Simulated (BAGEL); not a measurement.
**C3H4F (SMILES C=[C]CF): UHF/3-21G (density fitting with qzvpp-jkfit)**

Aim: the electronic atomisation energy of C3H4F at UHF/3-21G (density fitting with qzvpp-jkfit), from 4 runs. 

Program for the calculation: BAGEL 1.2.2.

16 further runs of the same task are left out: 16 set aside as unsound or not needed.

## 1. The structure to begin with

The species is C3H4F (8 atoms), meant as a doublet with charge 0. SMILES: `C=[C]CF`. Geometry: relaxed at GFN2-xTB.

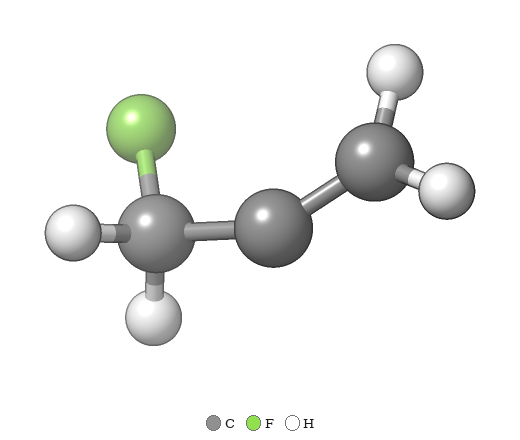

Viewed from a chosen angle; carbon grey, fluorine green, hydrogen white.

## 2. The energy at UHF/3-21G (density fitting with qzvpp-jkfit)

calc.json reads:

```json
{ "bagel": [

{
  "title": "molecule",
  "basis": "3-21g",
  "df_basis": "qzvpp-jkfit",
  "angstrom": "true",
  "geometry": [
    { "atom": "C", "xyz": [   -0.866440,    1.161390,    0.224150 ] },
    { "atom": "C", "xyz": [   -0.027620,    0.398090,   -0.390100 ] },
    { "atom": "C", "xyz": [    0.709960,   -0.845950,   -0.302770 ] },
    { "atom": "F", "xyz": [    0.461970,   -1.535070,    0.892340 ] },
    { "atom": "H", "xyz": [   -1.212620,    2.094330,   -0.195830 ] },
    { "atom": "H", "xyz": [   -1.283190,    0.930600,    1.206420 ] },
    { "atom": "H", "xyz": [    1.791830,   -0.669550,   -0.325990 ] },
    { "atom": "H", "xyz": [    0.426100,   -1.533830,   -1.108210 ] }
  ]
},
{
  "title": "uhf",
  "charge": 0,
  "nopen": 1
},
{
  "title": "print",
  "file": "orbitals.molden",
  "orbitals": "true"
}

]}
```

On the command line:

```
$ BAGEL_NUM_THREADS=1 BAGEL calc.json > calc.out
```

Standard output:

```text
* using 1 threads per process

  ===============================================================
  ===============================================================

  *** Geometry ***

  { "atom" : "C", "xyz" : [     -1.637334,      2.194709,      0.423582 ] },
  { "atom" : "C", "xyz" : [     -0.052194,      0.752281,     -0.737182 ] },
  { "atom" : "C", "xyz" : [      1.341630,     -1.598614,     -0.572152 ] },
[... 4 lines of this table left out ...]
  { "atom" : "H", "xyz" : [      0.805212,     -2.898519,     -2.094213 ] },

  Number of auxiliary basis functions:      374

  Since a DF basis is specified, we compute 2- and 3-index integrals:
    o Being stored without compression. Storage requirement is 0.006 GB

  Number of basis functions:       44
  Number of electrons      :       31

    * METHOD: MOLECULE                             0.09

  *** Open-shell HF ***

  === Nuclear Repulsion ===
   107.1158496830

      * DIIS with orbital gradients will be used.

  === UHF iteration (3-21g) ===
      0       -213.96838659          0.04841573           0.04
      1       -214.06177512          0.02575455           0.04
      2       -214.08143003          0.01473564           0.04
[... 19 lines of this table left out ...]
     22       -214.09534558          0.00000001           0.05
    * SCF iteration converged.

    * S^2 (UHF) is 0.9475

    * Permanent dipole moment:
           (   -0.098058,    -0.336162,     0.540931) a.u.

    * METHOD: UHF                                  0.92

    * METHOD: PRINT                                0.01

  ===============================================================
```

Wall time 1.4 s (1 thread of Intel Xeon Platinum 8488C (Sapphire Rapids), shared host); peak memory 0.078 GiB.

## 3. The C atom

input.json reads:

```json
{ "bagel": [

{
  "title": "molecule",
  "basis": "3-21g",
  "df_basis": "qzvpp-jkfit",
  "angstrom": "true",
  "geometry": [
    { "atom": "C", "xyz": [       0.000000,       0.000000,       0.000000 ] }
  ]
},

{
  "title": "uhf",
  "nopen": 2
},

{
  "title": "print",
  "file": "orbitals.molden",
  "orbitals": "true"
}

]}
```

On the command line:

```
$ BAGEL_NUM_THREADS=1 BAGEL input.json > input.out
```

Standard output:

```text
* using 1 threads per process

  ===============================================================
  ===============================================================

  *** Geometry ***

  { "atom" : "C", "xyz" : [      0.000000,      0.000000,      0.000000 ] },

  Number of auxiliary basis functions:       75

  Since a DF basis is specified, we compute 2- and 3-index integrals:
    o Being stored without compression. Storage requirement is 0.000 GB

  Number of basis functions:        9
  Number of electrons      :        6

    * METHOD: MOLECULE                             0.01

  *** Open-shell HF ***

  === Nuclear Repulsion ===
     0.0000000000

      * DIIS with orbital gradients will be used.

  === UHF iteration (3-21g) ===
      0        -37.46717714          0.03032825           0.00
      1        -37.47958348          0.00946890           0.00
      2        -37.48086500          0.00334463           0.00
      3        -37.48107915          0.00007418           0.00
      4        -37.48108020          0.00001671           0.00
      5        -37.48108026          0.00000119           0.00
      6        -37.48108026          0.00000001           0.00
      7        -37.48108026          0.00000002           0.00
      8        -37.48108026          0.00000000           0.00
    * SCF iteration converged.

    * S^2 (UHF) is 2.0010

    * Permanent dipole moment:
           (    0.000000,     0.000000,    -0.000000) a.u.

    * METHOD: UHF                                  0.02

    * METHOD: PRINT                                0.00

  ===============================================================
```

Run time: 0.4 s. Hardware: 1 thread of Intel Xeon Platinum 8488C (Sapphire Rapids), shared host; peak memory 0.078 GiB.

## 4. The F atom

input.json reads:

```json
{ "bagel" : [

{
  "title" : "molecule",
  "basis" : "3-21g",
  "df_basis" : "qzvpp-jkfit",
  "angstrom" : true,
  "geometry" : [
    { "atom" : "F", "xyz" : [       0.000000,       0.000000,       0.000000 ] }
  ]
},

{ "title" : "uhf", "charge" : 0, "nopen" : 1 },

{ "title" : "print", "file" : "orbitals.molden", "orbitals" : true }

]}
```

On the command line:

```
$ BAGEL_NUM_THREADS=1 BAGEL input.json > input.out
```

Standard output:

```text
* using 1 threads per process

  ===============================================================
  ===============================================================

  *** Geometry ***

  { "atom" : "F", "xyz" : [      0.000000,      0.000000,      0.000000 ] },

  Number of auxiliary basis functions:       77

  Since a DF basis is specified, we compute 2- and 3-index integrals:
    o Being stored without compression. Storage requirement is 0.000 GB

  Number of basis functions:        9
  Number of electrons      :        9

    * METHOD: MOLECULE                             0.01

  *** Open-shell HF ***

  === Nuclear Repulsion ===
     0.0000000000

      * DIIS with orbital gradients will be used.

  === UHF iteration (3-21g) ===
      0        -98.84150506          0.03468383           0.00
      1        -98.84464283          0.00897264           0.00
      2        -98.84490361          0.00300503           0.00
      3        -98.84493157          0.00056524           0.00
      4        -98.84493717          0.00008060           0.00
      5        -98.84493742          0.00000198           0.00
      6        -98.84493742          0.00000069           0.00
      7        -98.84493742          0.00000015           0.00
      8        -98.84493742          0.00000000           0.00
    * SCF iteration converged.

    * S^2 (UHF) is 0.7503

    * Permanent dipole moment:
           (    0.000000,     0.000000,    -0.000000) a.u.

    * METHOD: UHF                                  0.02

    * METHOD: PRINT                                0.00

  ===============================================================
```

Wall time 0.4 s (1 thread of Intel Xeon Platinum 8488C (Sapphire Rapids), shared host); peak memory 0.078 GiB.

## 5. The H atom

job.json reads:

```json
{ "bagel" : [

{
  "title" : "molecule",
  "basis" : "3-21g",
  "df_basis" : "qzvpp-jkfit",
  "angstrom" : true,
  "geometry" : [
    { "atom" : "H", "xyz" : [       0.000000,       0.000000,       0.000000 ] }
  ]
},

{ "title" : "uhf", "nopen" : 1 },

{ "title" : "print", "file" : "orbitals.molden", "orbitals" : true }

]}
```

Run the same way, it converges to -0.49620 Eh (log not shown).

## 6. Outcome

At UHF/3-21G (density fitting with qzvpp-jkfit):

```
                     quantity          value
       molecule: total energy  -214.09535 Eh
      molecule: dipole moment         1.64 D
               molecule: ⟨S²⟩          0.948
         C atom: total energy   -37.48108 Eh
        C atom: dipole moment         0.00 D
                 C atom: ⟨S²⟩          2.001
         F atom: total energy   -98.84494 Eh
        F atom: dipole moment         0.00 D
                 F atom: ⟨S²⟩          0.750
         H atom: total energy    -0.49620 Eh
        H atom: dipole moment         0.00 D
                 H atom: ⟨S²⟩          0.750
electronic atomisation energy      22.378 eV
```

**Reading.** Taking the molecule apart into free atoms costs 22.38 eV (516 kcal/mol), before zero-point energy and without spin-orbit coupling. Hartree–Fock lacks the correlation of the bonding pairs, which as a rule makes this value much too low; in minimal bases other errors can mask that. The basis has no polarisation functions, which makes bonds too weak. ⟨S²⟩ (molecule) is 0.95 where a pure doublet has 0.75: the reference is spin-contaminated.
